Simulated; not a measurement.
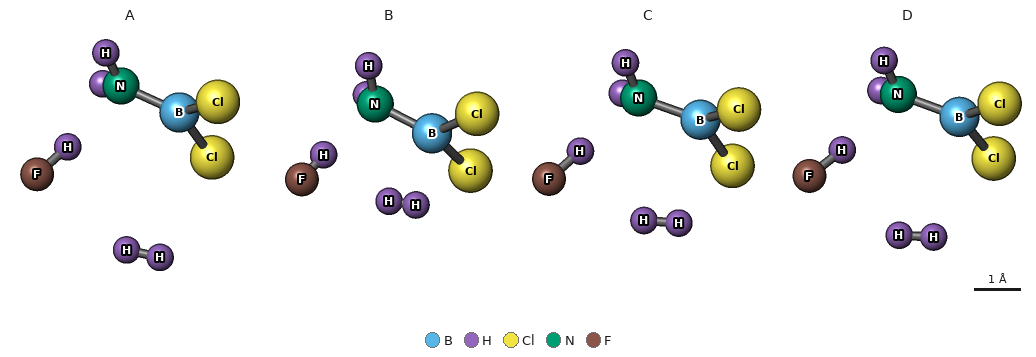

4 geometries from one relaxation of BNH5Cl2F (started from a transition state, displaced along its imaginary mode), in shuffled order. A ball-and-stick model, seen at a tilt.

These are results of RKS PBE0-D4/def2-TZVP, not measurements. Settings: force threshold 0.005 eV/Å; at most 200 steps.

Order the frames from highest to lowest energy.

B, C, D, A. They are steps 0, 3, 5, 16, at +2.953 eV, +0.162 eV, +0.031 eV relative to the last. The largest move after the best rigid fit is that of an H atom, 1.25 Å. By element the largest moves are H 1.25 Å, B 0.52 Å, N 0.44 Å, Cl 0.31 Å, F 0.17 Å. Some distances before and after: B–H 1.747 → 3.482 Å, F–H 0.758 → 0.937 Å, H–H 0.588 → 0.747 Å, B–Cl 1.784 → 1.750 Å. Among the angles between lasting bonds that change: B–N–H 114.0° → 120.1°, H–N–H 110.0° → 114.0°, Cl–B–Cl 117.2° → 120.5°. Over 14 accepted moves (16 points after the start) the energy falls by 2.953 eV. Largest force component: 17 eV/Å at the start, 0.0015 eV/Å at the end. The line search rejected the trial steps at points 10, 12 of the run, counted from 0. The run took 35 s on 8 threads of Arm Neoverse V1, on a shared host.
